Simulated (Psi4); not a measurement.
## Property calculation of BH₂O

BH₂O, multiplicity 2, SMILES [BH]O, computed with wB97X/cc-pCVDZ, UKS, dispersion D4, sfX2C (Psi4 1.11).

The geometry comes from this level: PBE0-D4/def2-TZVP.

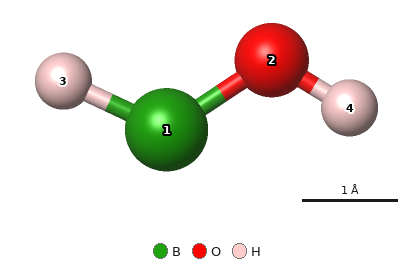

*The structure as given in the input (ball-and-stick view, seen on its broad side; atoms are numbered from 1 in the order of the input).*

Bond lengths as drawn: B–H 1.20 Å, B–O 1.33 Å and H–O 0.96 Å.

Input (bh2o.py)
```python
import psi4

psi4.set_memory('1600 MB')
psi4.set_num_threads(1)
psi4.set_output_file('run.log', False)

with open('bh2o.xyz') as f:
    atoms = ''.join(f.readlines()[2:])
m = psi4.geometry('0 2\n' + atoms + 'no_reorient\nno_com')

psi4.set_options({
    'reference': 'uks',
    'df_basis_scf': 'def2-universal-jfit',
    'relativistic': 'x2c',
})

e, wfn = psi4.energy("wb97x-d4/cc-pCVDZ", return_wfn=True)
psi4.oeprop(wfn, "MAYER_INDICES", "MULTIPOLE(3)", "QUADRUPOLE")
print('E =', round(e, 9))
```

File bh2o.xyz
```
4
BH2O
B     -0.006100    -0.485500     0.388300
O      0.119700     0.544500    -0.448600
H     -1.064200    -1.032400     0.540300
H      1.006100     0.913200    -0.500300
```

Run as:
```bash
python bh2o.py
```

Output
```
h
    h
    h

    -----------------------------------------------------------------------

    Memory:     1.5 GiB
    Threads:    1
                ecpint, einsums, f̶o̶r̶t̶e̶, gauxc, gcp, g̶d̶m̶a̶, geometric, g̶p̶u̶_̶d̶f̶c̶c̶,
                i̶n̶t̶e̶g̶r̶a̶t̶o̶r̶x̶x̶, i̶p̶i̶, libefp, m̶d̶i̶, m̶p̶2̶d̶, m̶r̶c̶c̶, ooo,
                o̶p̶e̶n̶f̶e̶r̶m̶i̶o̶n̶p̶s̶i̶4̶, pcmsolver, p̶s̶i̶4̶f̶o̶c̶k̶c̶i̶, p̶s̶i̶x̶a̶s̶,
                p̶y̶e̶i̶n̶s̶u̶m̶s̶, r̶e̶s̶p̶, s̶i̶m̶i̶n̶t̶, s̶n̶s̶m̶p̶2̶,
                v̶2̶r̶d̶m̶_̶c̶a̶s̶s̶c̶f̶

Relativistic analytic gradients are not implemented yet, re-routing to finite differences.

   => Loading Basis Set <=

    Name: CC-PCVDZ
    Role: ORBITAL
    Keyword: BASIS

   => WB97X-D4(BJ,EEQ)ATM: Empirical Dispersion <=

        a1 =       0.066200
        a2 =       5.448700
       alp =      16.000000
        s6 =       1.000000
        s8 =       0.509300
        s9 =       1.000000
        ga =       3.000000
        gc =       2.000000
        wf =       6.000000

         ---------------------------------------------------------
                                   SCF
                              UKS Reference
                        1 Threads,   1525 MiB Core
         ---------------------------------------------------------

  ==> Geometry <==

    Molecular point group: c1
    Full point group: C1

    Geometry (in Angstrom), charge = 0, multiplicity = 2:

       Center              X                  Y                   Z               Mass
    ------------   -----------------  -----------------  -----------------  -----------------
         B           -0.006100000000    -0.485500000000     0.388300000000    11.009305360000
         O            0.119700000000     0.544500000000    -0.448600000000    15.994914619570
         H           -1.064200000000    -1.032400000000     0.540300000000     1.007825032230
         H            1.006100000000     0.913200000000    -0.500300000000     1.007825032230

  Running in c1 symmetry.

  Rotational constants: A =     11.61958  B =      1.07891  C =      0.98808 [cm^-1]
  Rotational constants: A = 348346.29576  B =  32344.86384  C =  29621.97935 [MHz]
  Nuclear repulsion =   25.941696431051930

  Charge       = 0
  Multiplicity = 2
  Electrons    = 15
  Nalpha       = 8
  Nbeta        = 7

  ==> Algorithm <==

  SCF Algorithm Type is DF.
  DIIS enabled.
  MOM disabled.
  Fractional occupation disabled.
  Guess Type is SAD.
  Energy threshold   = 1.00e-06
  Density threshold  = 1.00e-06
  Integral threshold = 1.00e-12

  ==> Primary Basis <==

  Basis Set: CC-PCVDZ
    Blend: CC-PCVDZ
    Number of shells: 22
    Number of basis functions: 46
    Number of Cartesian functions: 48
    Spherical Harmonics?: true
    Max angular momentum: 2

  ==> DFT Potential <==

   => LibXC <=

    Version 7.1.2

   => Composite Functional: WB97X-D4BJEEQATM <=

    wB97X-d4bjeeqatm Hyb-GGA Exchange-Correlation Functional

    Deriv               =              1
    GGA                 =           TRUE
    Meta                =          FALSE

    Exchange Hybrid     =           TRUE
    MP2 Hybrid          =          FALSE

   => Exchange-Correlation Functionals <=

    1.0000   wB97X range-separated functional

   => Exact (HF) Exchange <=

    0.8423            HF,LR [omega = 0.3000]
    0.1577               HF

   => LibXC Density Thresholds  <==

    XC_HYB_GGA_XC_WB97X:  1.00E-14

   => Molecular Quadrature <=

    Radial Scheme          =       TREUTLER
    Pruning Scheme         =           NONE
    Nuclear Scheme         =       TREUTLER

    Blocking Scheme        =         OCTREE
    BS radius alpha        =              1
    Pruning alpha          =              1
    Radial Points          =             75
    Spherical Points       =            302
    Total Points           =          87502
    Total Blocks           =            704
    Max Points             =            256
    Max Functions          =             46
    Weights Tolerance      =       1.00E-15

   => Loading Basis Set <=

    Name: DEF2-UNIVERSAL-JFIT
    Role: JKFIT
    Keyword: DF_BASIS_SCF

   => Loading Basis Set <=

    Name: (CC-PCVDZ AUX)
    Role: DECON
    Keyword: BASIS_RELATIVISTIC

  ==> Integral Setup <==

  DFHelper Memory: AOs need 0.006 GiB; user supplied 1.018 GiB.
  SCF_SUBTYPE=INCORE selected. In-core MEM_DF algorithm will be used.
  Using in-core AOs.

  ==> MemDFJK: Density-Fitted J/K Matrices <==

    J tasked:                   Yes
    K tasked:                   Yes
    wK tasked:                  Yes
    Omega:                3.000E-01
    Memory [MiB]:              1042
    Algorithm:                 Core
    Schwarz Cutoff:           1E-12
    Mask sparsity (%):       0.8507
    Fitting Condition:        1E-10

   => Auxiliary Basis Set <=

  Basis Set: DEF2-UNIVERSAL-JFIT
    Blend: DEF2-UNIVERSAL-JFIT
    Number of shells: 40
    Number of basis functions: 120
    Number of Cartesian functions: 146
    Spherical Harmonics?: true
    Max angular momentum: 4

  Cached 100.0% of DFT collocation blocks in 0.100 [GiB].

 OEINTS: Using relativistic (X2C) overlap, kinetic, and potential integrals.
         ------------------------------------------------------------
         Spin-Free X2C Integrals at the One-Electron Level (SFX2C-1e)
         ------------------------------------------------------------

  ==> X2C Options <==

    Computational Basis: CC-PCVDZ
    X2C Basis: (CC-PCVDZ AUX)
    The X2C Hamiltonian will be computed in the X2C Basis

    Comparing only 46 out of 74 elements of H_Dirac

    The 1-norm of |H_X2C - H_Dirac| is: 137.482581361220

    WARNING: The X2C and Dirac Hamiltonians have substatially different eigenvalues!
             This is probably caused by the recontraction of the basis set.

  Minimum eigenvalue in the overlap matrix is 1.9955247973E-02.
  Reciprocal condition number of the overlap matrix is 5.0454085012E-03.
    Using symmetric orthogonalization.

  ==> Pre-Iterations <==

  SCF Guess: Superposition of Atomic Densities via on-the-fly atomic UHF (no occupation information).

   -------------------------
    Irrep   Nso     Nmo
   -------------------------
     A         46      46
   -------------------------
    Total      46      46
   -------------------------

  ==> Iterations <==

                           Total Energy        Delta E     RMS |[F,P]|

   @DF-UKS iter SAD:  -100.58019758332313   -1.00580e+02   0.00000e+00
   @DF-UKS iter   1:  -101.17838769711969   -5.98190e-01   1.07894e-02 DIIS/ADIIS
   @DF-UKS iter   2:  -101.16778500890631    1.06027e-02   1.18538e-02 DIIS/ADIIS
   @DF-UKS iter   3:  -101.26750459849339   -9.97196e-02   7.14100e-04 DIIS/ADIIS
   @DF-UKS iter   4:  -101.26806104503889   -5.56447e-04   1.60264e-04 DIIS/ADIIS
   @DF-UKS iter   5:  -101.26811440696021   -5.33619e-05   3.71404e-05 DIIS
   @DF-UKS iter   6:  -101.26812012119451   -5.71423e-06   1.44122e-05 DIIS
   @DF-UKS iter   7:  -101.26812131358879   -1.19239e-06   4.97586e-06 DIIS
   @DF-UKS iter   8:  -101.26812144769791   -1.34109e-07   1.44037e-06 DIIS
   @DF-UKS iter   9:  -101.26812145689603   -9.19812e-09   3.86842e-07 DIIS
  Energy and wave function converged.

  ==> Post-Iterations <==

   Electrons on quadrature grid:
      Nalpha   =    8.0000001639 ; deviation = 1.639e-07
      Nbeta    =    7.0000001038 ; deviation = 1.038e-07
      Ntotal   =   15.0000002677 ; deviation = 2.677e-07

   @Spin Contamination Metric:   2.352471998E-03
   @S^2 Expected:                7.500000000E-01
   @S^2 Observed:                7.523524720E-01
   @S   Expected:                5.000000000E-01
   @S   Observed:                5.000000000E-01

    Orbital Energies [Eh]
    ---------------------

    Alpha Occupied:

       1A    -19.254774     2A     -6.882163     3A     -1.183052
       4A     -0.706002     5A     -0.550016     6A     -0.522741
       7A     -0.493926     8A     -0.284309

    Alpha Virtual:

       9A      0.077868    10A      0.149271    11A      0.260499
      12A      0.268098    13A      0.371370    14A      0.410246
      15A      0.438305    16A      0.599912    17A      0.638360
      18A      0.723173    19A      0.761946    20A      0.854327
      21A      0.918369    22A      0.968139    23A      1.072653
      24A      1.147017    25A      1.279118    26A      1.385202
      27A      1.451598    28A      1.618793    29A      1.716858
      30A      1.736941    31A      1.948046    32A      2.191746
      33A      2.359374    34A      2.909142    35A      3.006229
      36A      3.071142    37A      3.290254    38A      3.696602
      39A     12.821983    40A     14.938001    41A     15.261881
      42A     15.944712    43A     32.798664    44A     37.756855
      45A     37.926436    46A     38.356250

    Beta Occupied:

       1A    -19.253454     2A     -6.875985     3A     -1.177516
       4A     -0.697917     5A     -0.524942     6A     -0.499369
       7A     -0.491699

    Beta Virtual:

       8A      0.019431     9A      0.090108    10A      0.150633
      11A      0.259626    12A      0.273674    13A      0.372477
      14A      0.424596    15A      0.470120    16A      0.622437
      17A      0.655685    18A      0.743498    19A      0.786679
      20A      0.876003    21A      0.935171    22A      0.974634
      23A      1.072471    24A      1.160882    25A      1.289927
      26A      1.395706    27A      1.455173    28A      1.628294
      29A      1.722590    30A      1.748379    31A      1.958155
      32A      2.195112    33A      2.371656    34A      2.915160
      35A      3.006705    36A      3.079140    37A      3.295784
      38A      3.700179    39A     12.839876    40A     14.933792
      41A     15.260302    42A     15.943640    43A     32.800648
      44A     37.756564    45A     37.929215    46A     38.356649

    Final Occupation by Irrep:
              A
    DOCC [     7 ]
    SOCC [     1 ]
    NA   [     8 ]
    NB   [     7 ]

  @DF-UKS Final Energy:  -101.26812145689603

   => Energetics <=

    Nuclear Repulsion Energy =             25.9416964310519305
    One-Electron Energy =                -188.7857270984168281
    Two-Electron Energy =                  70.9383035853297343
    DFT Exchange-Correlation Energy =      -9.3602809476576727
    Empirical Dispersion Energy =          -0.0021134272031833
    VV10 Nonlocal Energy =                  0.0000000000000000
    Total Energy =                       -101.2681214568960257

  UHF NO Occupations:
  HONO-2 :    6  A 1.9996580
  HONO-1 :    7  A 1.9993199
  HONO-0 :    8  A 1.0000000
  LUNO+0 :    9  A 0.0006801
  LUNO+1 :   10  A 0.0003420
  LUNO+2 :   11  A 0.0001042
  LUNO+3 :   12  A 0.0000468

Computation Completed

Properties will be evaluated at   0.000000,   0.000000,   0.000000 [a0]

Properties computed using the SCF density matrix

 Multipole Moments:

 ------------------------------------------------------------------------------------
     Multipole            Electronic (a.u.)      Nuclear  (a.u.)        Total (a.u.)
 ------------------------------------------------------------------------------------

 L = 1.  Multiply by 2.5417464519 to convert [e a0] to [Debye]
 Dipole X            :         -1.1972278            1.6421720            0.4449442
 Dipole Y            :         -3.0517191            3.4190815            0.3673624
 Dipole Z            :          2.8567121           -3.0373568           -0.1806447
 Magnitude           :                                                    0.6046180

 ------------------------------------------------------------------------------------

	total time  =          6 seconds =       0.10 minutes

Properties will be evaluated at   0.000000,   0.000000,   0.000000 [a0]
OEProp: No title given, name of density matrix used for the following properties is 'SCF alpha density'

 Multipole Moments:

 ------------------------------------------------------------------------------------
     Multipole            Electronic (a.u.)      Nuclear  (a.u.)        Total (a.u.)
 ------------------------------------------------------------------------------------

 L = 1.  Multiply by 2.5417464519 to convert [e a0] to [Debye]
 Dipole X            :         -1.1972278            1.6421720            0.4449442
 Dipole Y            :         -3.0517191            3.4190815            0.3673624
 Dipole Z            :          2.8567121           -3.0373568           -0.1806447
 Magnitude           :                                                    0.6046180

 L = 2.  Multiply by 1.3450342976 to convert [e a0^2] to [Debye ang]
 Quadrupole XX       :        -16.5138590            8.0690696           -8.4447894
 Quadrupole XY       :         -7.5866270            9.1193267            1.5326997
 Quadrupole XZ       :          4.2868601           -5.4271672           -1.1403071
 Quadrupole YY       :        -28.5085431           19.4629363           -9.0456068
 Quadrupole YZ       :         14.3989174          -13.9677899            0.4311275
 Quadrupole ZZ       :        -20.1239508           10.3776726           -9.7462782
 Traceless XX        :          5.2015920           -4.5674899            0.6341021
 Traceless YY        :         -6.7930921            6.8263768            0.0332847
 Traceless ZZ        :          1.5915001           -2.2588869           -0.6673867

 L = 3.  Multiply by 0.7117614979 to convert [e a0^3] to [Debye ang^2]
 Octupole XXX        :          2.3237687           -1.1681247            1.1556439
 Octupole XXY        :          5.9091164           -1.2316891            4.6774273
 Octupole XXZ        :         -3.2566851            0.3652925           -2.8913926
 Octupole XYY        :          1.7314284           -0.1250854            1.6063430
 Octupole XYZ        :         -0.1635896           -0.6356942           -0.7992837
 Octupole XZZ        :         -1.5474078            0.8723701           -0.6750377
 Octupole YYY        :          2.8405028            2.5673822            5.4078850
 Octupole YYZ        :          0.3883731           -3.0213343           -2.6329611
 Octupole YZZ        :         -0.6376737            2.9543580            2.3166843
 Octupole ZZZ        :          0.1685054           -2.6789698           -2.5104644

 ------------------------------------------------------------------------------------

 Multipole Moments:

 ------------------------------------------------------------------------------------
     Multipole            Electronic (a.u.)      Nuclear  (a.u.)        Total (a.u.)
 ------------------------------------------------------------------------------------

 L = 1.  Multiply by 2.5417464519 to convert [e a0] to [Debye]
 Dipole X            :         -1.1972278            1.6421720            0.4449442
 Dipole Y            :         -3.0517191            3.4190815            0.3673624
 Dipole Z            :          2.8567121           -3.0373568           -0.1806447
 Magnitude           :                                                    0.6046180

 L = 2.  Multiply by 1.3450342976 to convert [e a0^2] to [Debye ang]
 Quadrupole XX       :        -16.5138590            8.0690696           -8.4447894
 Quadrupole XY       :         -7.5866270            9.1193267            1.5326997
 Quadrupole XZ       :          4.2868601           -5.4271672           -1.1403071
 Quadrupole YY       :        -28.5085431           19.4629363           -9.0456068
 Quadrupole YZ       :         14.3989174          -13.9677899            0.4311275
 Quadrupole ZZ       :        -20.1239508           10.3776726           -9.7462782
 Traceless XX        :          5.2015920           -4.5674899            0.6341021
 Traceless YY        :         -6.7930921            6.8263768            0.0332847
 Traceless ZZ        :          1.5915001           -2.2588869           -0.6673867

 ------------------------------------------------------------------------------------

  Mayer Bond Indices:

  Total Bond Index:
  Irrep: 1 Size: 4 x 4

                 1                   2                   3                   4

    1     0.00000000000000     1.59243694683039     0.94436950024845     0.02802882954462
    2     1.59243694683039     0.00000000000000     0.00232328622210     0.96940435572377
    3     0.94436950024845     0.00232328622210     0.00000000000000     0.00889944137027
    4     0.02802882954462     0.96940435572377     0.00889944137027     0.00000000000000

  Alpha Contribution:
  Irrep: 1 Size: 4 x 4

                 1                   2                   3                   4

    1     0.00000000000000     0.74714327806350     0.44913871922182    -0.00019137215096
    2     0.74714327806350     0.00000000000000     0.00271898489478     0.49320606931066
    3     0.44913871922182     0.00271898489478     0.00000000000000     0.00422768793591
    4    -0.00019137215096     0.49320606931066     0.00422768793591     0.00000000000000

  Beta Contribution:
  Irrep: 1 Size: 4 x 4

                 1                   2                   3                   4

    1     0.00000000000000     0.84529366876688     0.49523078102663     0.02822020169558
    2     0.84529366876688     0.00000000000000    -0.00039569867268     0.47619828641310
    3     0.49523078102663    -0.00039569867268     0.00000000000000     0.00467175343435
    4     0.02822020169558     0.47619828641310     0.00467175343435     0.00000000000000

  Atomic Valences:

 #  #
 Irrep: 1
      1:    2.564835276623461
      2:    2.564164588776251
      3:    0.955592227840815
      4:    1.006332626638656
```

Key numbers

| quantity | value |
| --- | --- |
| outcome | converged |
| total energy | −101.268121 hartree |
| dispersion energy | −0.002113 hartree |
| basis functions | 46 |
| ⟨S²⟩ | 0.752 |
| dipole moment | 1.54 D |
| hardware | 1 thread of Intel Xeon @ 2.50GHz (Skylake/Cascade Lake), 192 GiB of memory available, shared host |
| wall time | 8.4 s |
| peak memory | 0.32 GiB |

Remarks

Settings chosen away from the usual ones: df_basis_scf set to def2-universal-jfit. These settings are looser than, or depart from, a standard set-up, so the numbers are not reference values for this system. The record of the run, not the program, notes: Coulomb fitting set used for exchange.
